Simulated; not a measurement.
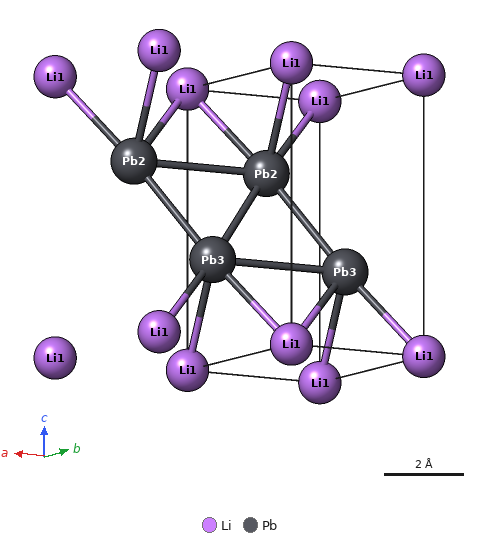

Fig. 1: The input geometry (ball-and-stick view of the cell of the calculation, repeated 2 × 1 × 1, seen at an oblique angle; atoms are numbered from 1 in the order of the input). Near neighbours in the crystal (not all of them lie inside the picture): Li has 6 Pb at 3.14 Å; Pb has 3 Li at 3.14 Å and 9 Pb at 3.42 to 3.56 Å.

Geometry relaxation of LiPb$_{2}$ (part 1 of 2)

The run: geometry relaxation of LiPb$_{2}$ (3 atoms in the cell). Method and program: DFT PBE, scalar-relativistic, plane waves, PAW, no spin polarisation.

The structure was made by a generator, so it may or may not be a known phase. Figures and captions count atoms from 1; the log counts them from 0 in places.

What the program printed
```
Engine: dft, x86_64-unknown-linux-gnu
Pseudopotentials: kind: paw
Pseudopotential: Li, paw, valence charge 3, recommended cutoff 420 eV (normal), Li.paw
Pseudopotential: Pb, paw, valence charge 14, recommended cutoff 420 eV (normal), Pb.paw
Functional definition: PBE
  parameter kappa = 0.804
  parameter beta = 0.06672455060314922
  exchange = pbe_x(kappa = kappa, mu = beta*pi^2/3)
  correlation = pbe_c(beta = beta)
Crystal: 3 atoms, lattice volume = 81.941 Å³
Basis set: ecut = 420 eV, 1555 PW (Γ), exchange–correlation on 48×48×108 points (8 copies of the dense FFT grid, shifted against one another)
Bands: 20, of which v1, the nominal top of the filled ones, is band 16 counted from 1 (15 counted from 0)
Symmetry: 12 space group operations
Space group: P-3m1 (ITA 164), of the structure as read, at distance tolerance 4.3e-5 Å
k-points: 202 of 1944
Non-local potential: Li, projectors of the file, l = 0: 3, l = 1: 2, l = 2: 1
Non-local potential: Pb, projectors of the file, l = 0: 2, l = 1: 2, l = 2: 2, l = 3: 2
PAW form: soft (Blöchl's): semilocal exchange-correlation on the pseudo side does not see the compensation charge
PAW one-centre angular grid: Li, 110 points (default); XC on 64 Gauss nodes
PAW one-centre angular grid: Pb, 590 points (default); XC on 64 Gauss nodes
Initial density: superposition of atomic densities (neutral atoms: chi_scale 0, normalization atom), corrected by the library's trained network
Initial wavefunctions: pseudopotential atomic-orbital guess
Functional: x = pbe(κ = 0.804, μ = 0.2195149727645171), c = pbe(β = 0.06672455060314922)
SCF iter   1: F=—  HF=-24017.876332 eV  |F-HF|=—  |Δ(HF+E_count)|=         —  Δρ=1.71e-3  dr2=9.51e-3  ethr=1.77e-3  ⟨swp⟩=6.0  Hψ=19419  notcnv=0
preconditioner: auto → Kerker (q_TF=auto, 2.320 Å⁻¹)  [metal: Δε(μ)=0.016 eV  Ē_g=16.054 eV  σ=0.150 eV  W_gap=0.03  n_scr=22 (ndim 8)  ℏωp=22.1 eV  f_vac=0.000  D(μ)=1.34/eV (n_scr^D=4)]
SCF iter   2: F=—  HF=-24017.872703 eV  |F-HF|=—  |Δ(HF+E_count)|=   3.63e-3  Δρ=1.25e-3  dr2=6.75e-3  ethr=3.07e-5  ⟨swp⟩=1.2  Hψ=5712  notcnv=0
SCF iter   3: F=—  HF=-24017.871359 eV  |F-HF|=—  |Δ(HF+E_count)|=   1.34e-3  Δρ=4.98e-4  dr2=6.74e-4  ethr=2.18e-5  ⟨swp⟩=1.9  Hψ=4375  notcnv=0
SCF iter   4: F=—  HF=-24017.871179 eV  |F-HF|=—  |Δ(HF+E_count)|=   1.80e-4  Δρ=2.81e-4  dr2=7.38e-5  ethr=2.18e-6  ⟨swp⟩=1.9  Hψ=4417  notcnv=0
SCF iter   5: F=—  HF=-24017.871154 eV  |F-HF|=—  |Δ(HF+E_count)|=   2.54e-5  Δρ=8.71e-5  dr2=1.18e-5  ethr=2.38e-7  ⟨swp⟩=2.1  Hψ=6916  notcnv=0
SCF iter   6: F=—  HF=-24017.871151 eV  |F-HF|=—  |Δ(HF+E_count)|=   2.49e-6  Δρ=1.17e-5  dr2=3.25e-7  ethr=3.81e-8  ⟨swp⟩=3.0  Hψ=7651  notcnv=0
SCF iter   7: F=-24017.871151 eV  HF=-24017.871151 eV  |F-HF|=7.07e-9  |Δ(HF+E_count)|=   6.05e-9  Δρ=3.93e-6  dr2=2.31e-8  ethr=3.23e-10  ⟨swp⟩=6.6  Hψ=18448  notcnv=0
SCF 1 converged in 7 iterations: F = -24017.871151 eV  dr2 = 2.31e-8
  greatest PAW one-centre occupation: 1.000 electrons in one spin orbital (limit 2), on the Li atom at site 0 (counted from 0), in its partial waves of l = 0
relax step   1: F+E_penalty+E_count = -24017.87115118 eV  Δ(F+E_penalty+E_count) = +0.000e0 eV  max|allowed force component| = 1.638e-2 eV/Å  Δτ_max = 0.0000 Å  P = +0.007 GPa  Ω = 81.941 Å³  (7 SCF iters, dr2 threshold 1.00e-7 eV, accepted)
Crystal: 3 atoms, lattice volume = 81.876 Å³
Basis set: ecut = 420 eV, 1567 PW (Γ), exchange–correlation on 48×48×108 points (8 copies of the dense FFT grid, shifted against one another)
Initial density: handed on by an earlier stage of this run
Initial wavefunctions: those handed on with the density
iter 1 solved again at ethr=3.41e-7 eV; its pass at ethr=3.10e-3 eV (dr2=1.06e-4 eV) is discarded
SCF iter   1: F=—  HF=-24017.871571 eV  |F-HF|=—  |Δ(HF+E_count)|=         —  Δρ=2.58e-4  dr2=6.17e-5  ethr=3.41e-7  ⟨swp⟩=3.2  Hψ=24370  notcnv=0
preconditioner: auto → Kerker (q_TF=auto, 2.321 Å⁻¹)  [metal: Δε(μ)=0.003 eV  Ē_g=16.077 eV  σ=0.150 eV  W_gap=0.00  n_scr=22 (ndim 8)  ℏωp=22.1 eV  f_vac=0.000  D(μ)=1.36/eV (n_scr^D=4)]
SCF iter   2: F=—  HF=-24017.871554 eV  |F-HF|=—  |Δ(HF+E_count)|=   1.77e-5  Δρ=1.34e-4  dr2=2.46e-5  ethr=1.99e-7  ⟨swp⟩=1.0  Hψ=4040  notcnv=0
SCF iter   3: F=—  HF=-24017.871548 eV  |F-HF|=—  |Δ(HF+E_count)|=   5.64e-6  Δρ=2.66e-5  dr2=3.80e-6  ethr=7.94e-8  ⟨swp⟩=1.7  Hψ=4212  notcnv=0
SCF iter   4: F=—  HF=-24017.871547 eV  |F-HF|=—  |Δ(HF+E_count)|=   8.83e-7  Δρ=1.16e-5  dr2=3.24e-7  ethr=1.23e-8  ⟨swp⟩=1.9  Hψ=4350  notcnv=0
SCF iter   5: F=-24017.871547 eV  HF=-24017.871547 eV  |F-HF|=8.71e-9  |Δ(HF+E_count)|=   4.83e-8  Δρ=2.81e-6  dr2=1.25e-8  ethr=2.26e-10  ⟨swp⟩=6.0  Hψ=17001  notcnv=0
SCF 2 converged in 5 iterations: F = -24017.871547 eV  dr2 = 1.25e-8
relax step   2: F+E_penalty+E_count = -24017.87154716 eV  Δ(F+E_penalty+E_count) = -3.960e-4 eV  max|allowed force component| = 1.303e-2 eV/Å  Δτ_max = 0.0071 Å  P = -0.045 GPa  Ω = 81.876 Å³  energy of the carried Pulay correction = +6.794e-6 eV  (5 SCF iters, dr2 threshold 7.02e-8 eV, accepted)
Crystal: 3 atoms, lattice volume = 81.759 Å³
iter 1 solved again at ethr=1.45e-7 eV; its pass at ethr=3.10e-3 eV (dr2=4.51e-5 eV) is discarded
SCF iter   1: F=—  HF=-24017.871752 eV  |F-HF|=—  |Δ(HF+E_count)|=         —  Δρ=8.84e-5  dr2=1.38e-5  ethr=1.45e-7  ⟨swp⟩=3.8  Hψ=26401  notcnv=0
preconditioner: auto → Kerker (q_TF=auto, 2.321 Å⁻¹)  [metal: Δε(μ)=0.010 eV  Ē_g=16.084 eV  σ=0.150 eV  W_gap=0.02  n_scr=22 (ndim 8)  ℏωp=22.1 eV  f_vac=0.000  D(μ)=1.37/eV (n_scr^D=4)]
SCF iter   2: F=—  HF=-24017.871745 eV  |F-HF|=—  |Δ(HF+E_count)|=   7.01e-6  Δρ=5.37e-5  dr2=4.61e-6  ethr=4.45e-8  ⟨swp⟩=1.0  Hψ=4040  notcnv=0
SCF iter   3: F=—  HF=-24017.871745 eV  |F-HF|=—  |Δ(HF+E_count)|=   4.19e-7  Δρ=1.10e-5  dr2=1.88e-7  ethr=1.49e-8  ⟨swp⟩=2.8  Hψ=6811  notcnv=0
SCF iter   4: F=-24017.871745 eV  HF=-24017.871745 eV  |F-HF|=9.35e-10  |Δ(HF+E_count)|=  7.31e-10  Δρ=3.75e-6  dr2=1.81e-8  ethr=1.88e-10  ⟨swp⟩=5.6  Hψ=16489  notcnv=0
SCF 3 converged in 4 iterations: F = -24017.871745 eV  dr2 = 1.81e-8
relax step   3: F+E_penalty+E_count = -24017.87174504 eV  Δ(F+E_penalty+E_count) = -1.979e-4 eV  max|allowed force component| = 1.131e-2 eV/Å  Δτ_max = 0.0002 Å  P = -0.015 GPa  Ω = 81.759 Å³  energy of the carried Pulay correction = +1.919e-5 eV  (4 SCF iters, dr2 threshold 5.83e-8 eV, accepted)
Crystal: 3 atoms, lattice volume = 81.720 Å³
iter 1 solved again at ethr=2.53e-7 eV; its pass at ethr=3.10e-3 eV (dr2=7.84e-5 eV) is discarded
SCF iter   1: F=—  HF=-24017.871869 eV  |F-HF|=—  |Δ(HF+E_count)|=         —  Δρ=1.53e-4  dr2=1.73e-5  ethr=2.53e-7  ⟨swp⟩=3.6  Hψ=26427  notcnv=0
preconditioner: auto → Kerker (q_TF=auto, 2.321 Å⁻¹)  [metal: Δε(μ)=0.007 eV  Ē_g=16.088 eV  σ=0.150 eV  W_gap=0.01  n_scr=22 (ndim 8)  ℏωp=22.1 eV  f_vac=0.000  D(μ)=1.37/eV (n_scr^D=4)]
SCF iter   2: F=—  HF=-24017.871865 eV  |F-HF|=—  |Δ(HF+E_count)|=   3.92e-6  Δρ=9.57e-5  dr2=9.91e-6  ethr=5.59e-8  ⟨swp⟩=1.0  Hψ=4040  notcnv=0
SCF iter   3: F=—  HF=-24017.871865 eV  |F-HF|=—  |Δ(HF+E_count)|=   3.83e-7  Δρ=1.80e-5  dr2=1.50e-6  ethr=3.20e-8  ⟨swp⟩=1.2  Hψ=4074  notcnv=0
SCF iter   4: F=—  HF=-24017.871865 eV  |F-HF|=—  |Δ(HF+E_count)|=   1.82e-7  Δρ=4.56e-6  dr2=1.01e-7  ethr=4.85e-9  ⟨swp⟩=1.9  Hψ=4413  notcnv=0
SCF iter   5: F=-24017.871865 eV  HF=-24017.871865 eV  |F-HF|=2.18e-11  |Δ(HF+E_count)|=   1.80e-8  Δρ=1.43e-6  dr2=2.26e-9  ethr=4.94e-11  ⟨swp⟩=4.7  Hψ=17429  notcnv=0
SCF 4 converged in 5 iterations: F = -24017.871865 eV  dr2 = 2.26e-9
relax step   4: F+E_penalty+E_count = -24017.87186522 eV  Δ(F+E_penalty+E_count) = -1.202e-4 eV  max|allowed force component| = 1.122e-3 eV/Å  Δτ_max = 0.0022 Å  P = -0.000 GPa  Ω = 81.720 Å³  energy of the carried Pulay correction = +2.335e-5 eV  (5 SCF iters, dr2 threshold 1.53e-8 eV, accepted)
Crystal: 3 atoms, lattice volume = 81.723 Å³
iter 1 solved again at ethr=9.59e-10 eV; its pass at ethr=3.10e-3 eV (dr2=2.97e-7 eV) is discarded
SCF iter   1: F=—  HF=-24017.871869 eV  |F-HF|=—  |Δ(HF+E_count)|=         —  Δρ=1.25e-5  dr2=1.98e-7  ethr=9.59e-10  ⟨swp⟩=2.3  Hψ=22981  notcnv=0
preconditioner: auto → Kerker (q_TF=auto, 2.321 Å⁻¹)  [metal: Δε(μ)=0.006 eV  Ē_g=16.088 eV  σ=0.150 eV  W_gap=0.01  n_scr=22 (ndim 8)  ℏωp=22.1 eV  f_vac=0.000  D(μ)=1.37/eV (n_scr^D=4)]
SCF iter   2: F=—  HF=-24017.871865 eV  |F-HF|=—  |Δ(HF+E_count)|=   3.92e-6  Δρ=7.52e-6  dr2=1.23e-7  ethr=6.38e-10  ⟨swp⟩=2.0  Hψ=7197  notcnv=0
SCF iter   3: F=—  HF=-24017.871865 eV  |F-HF|=—  |Δ(HF+E_count)|=   2.49e-8  Δρ=1.99e-6  dr2=7.57e-9  ethr=3.96e-10  ⟨swp⟩=1.9  Hψ=4382  notcnv=0
SCF iter   4: F=—  HF=-24017.871865 eV  |F-HF|=—  |Δ(HF+E_count)|=  3.97e-10  Δρ=4.85e-7  dr2=7.69e-10  ethr=2.44e-11  ⟨swp⟩=2.0  Hψ=6767  notcnv=0
SCF iter   5: F=-24017.871865 eV  HF=-24017.871865 eV  |F-HF|=1.46e-11  |Δ(HF+E_count)|=  1.35e-10  Δρ=1.10e-7  dr2=1.15e-11  ethr=1.00e-12  ⟨swp⟩=3.3  Hψ=15876  notcnv=0
SCF 5 converged in 5 iterations: F = -24017.871865 eV  dr2 = 1.15e-11
relax step   5: F+E_penalty+E_count = -24017.87186533 eV  Δ(F+E_penalty+E_count) = -1.109e-7 eV  max|allowed force component| = 1.560e-5 eV/Å  Δτ_max = 0.0003 Å  P = -0.000 GPa  Ω = 81.723 Å³  energy of the carried Pulay correction = +2.304e-5 eV  (5 SCF iters, dr2 threshold 7.87e-11 eV, accepted)
Basis set: ecut = 420 eV, 1567 PW (Γ), exchange–correlation on 48×48×100 points (8 copies of the dense FFT grid, shifted against one another)
Initial wavefunctions: pseudopotential atomic-orbital guess (no wavefunctions were taken with the density)
iter 1 solved again at ethr=3.95e-7 eV; its pass at ethr=3.10e-3 eV (dr2=1.23e-4 eV) is discarded
SCF iter   1: F=—  HF=-24017.871856 eV  |F-HF|=—  |Δ(HF+E_count)|=         —  Δρ=1.34e-5  dr2=1.47e-8  ethr=3.95e-7  ⟨swp⟩=3.3  Hψ=30366  notcnv=0
eigensolver tolerance schedule: the retry pair's looser diagonalisation over-reported the residual by 8311.74 of it (diagonalisation noise at an unbounded share of the residual, at the tolerance the schedule requests for it); recorded, not acted on — ethr = c·dr2/N_el stays at c = 1.0e-1
preconditioner: auto → Kerker (q_TF=auto, 2.321 Å⁻¹)  [metal: Δε(μ)=0.007 eV  Ē_g=16.087 eV  σ=0.150 eV  W_gap=0.01  n_scr=22 (ndim 8)  ℏωp=22.1 eV  f_vac=0.000  D(μ)=1.37/eV (n_scr^D=4)]
SCF iter   2: F=—  HF=-24017.871844 eV  |F-HF|=—  |Δ(HF+E_count)|=   1.25e-5  Δρ=7.04e-6  dr2=4.19e-9  ethr=4.76e-11  ⟨swp⟩=3.1  Hψ=9098  notcnv=0
SCF iter   3: F=—  HF=-24017.871844 eV  |F-HF|=—  |Δ(HF+E_count)|=   1.58e-7  Δρ=7.70e-7  dr2=1.95e-10  ethr=1.35e-11  ⟨swp⟩=2.0  Hψ=6980  notcnv=0
SCF iter   4: F=—  HF=-24017.871844 eV  |F-HF|=—  |Δ(HF+E_count)|=  4.15e-10  Δρ=2.71e-7  dr2=2.61e-11  ethr=1.00e-12  ⟨swp⟩=3.0  Hψ=7649  notcnv=0
SCF iter   5: F=-24017.871844 eV  HF=-24017.871844 eV  |F-HF|=0.00e0  |Δ(HF+E_count)|=  2.91e-11  Δρ=2.95e-8  dr2=4.12e-13  ethr=1.00e-12  ⟨swp⟩=5.6  Hψ=21651  notcnv=0
SCF 6 converged in 5 iterations: F = -24017.871844 eV  dr2 = 4.12e-13
relax step   6: F+E_penalty+E_count = -24017.87184378 eV  Δ(F+E_penalty+E_count) = +2.154e-5 eV  max|allowed force component| = 2.015e-5 eV/Å  Δτ_max = 0.0000 Å  P = -0.000 GPa  Ω = 81.723 Å³  stress off target by 4.79e-4 GPa  SCF on the basis re-selected at this cell (its energy is not comparable with the rows above)  (5 SCF iters)
```

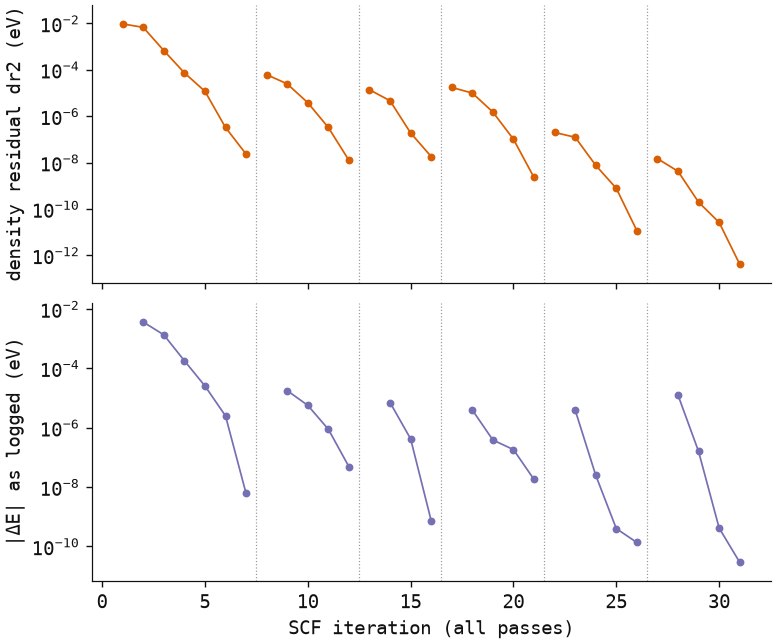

Fig. 2: Convergence of the self-consistent field: density residual dr2 and size of the energy change against the SCF iteration. The dotted lines part the SCF passes of the relaxation: geometry steps, rejected trials and re-solves on a re-selected basis. The 6 passes take 4 to 7 iterations each, 31 in all.

Cost: the PBE cell relaxation behind this (3 atoms in its input) took 1.8 min of wall time on one thread of Intel Xeon Platinum 8259CL (Skylake/Cascade Lake), with a peak memory of 0.6 GiB. Launch command: `dft run input.yaml --threads 1 --pin off --max-ram 3072MiB --backend cpu --events-out ev --progress --plain --runs-dir out`. The host was shared, and the program was a development build.
